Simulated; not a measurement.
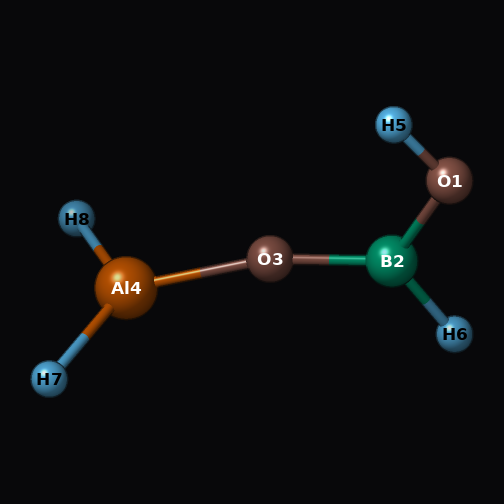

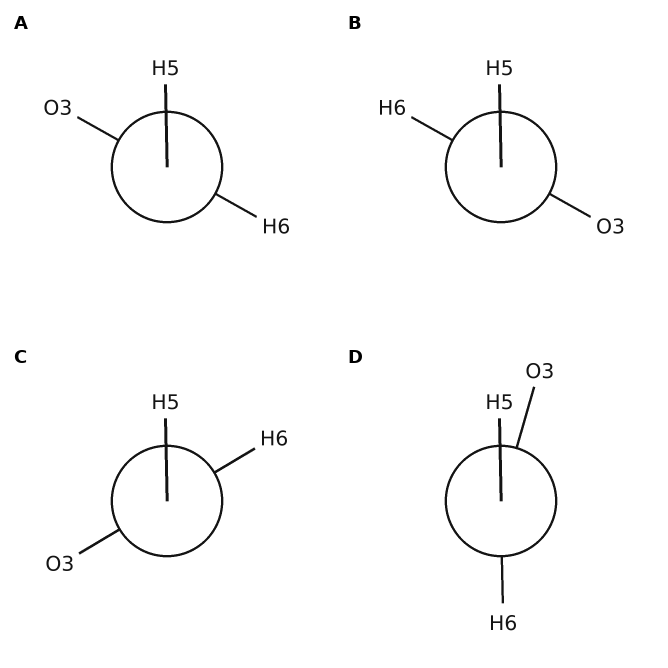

Distant atoms are faded towards the background colour. Bonds that would overlap in a projection are set slightly apart. The computed structure is the end point of a PBE0-D4/def2-TZVP optimisation. No frequency run is at hand to confirm it as a minimum.

**Which Newman projection shows the view along O1–B2, with O1 in front?**

D. The torsion angle H5–O1–B2–O3 is 0°, synperiplanar (eclipsed).

Timing: the PBE0-D4/def2-TZVP relaxation behind this (8 atoms in its input) took 60 s on 2 threads of Intel Xeon Platinum 8488C. The host was shared with other jobs. The program was a development build.
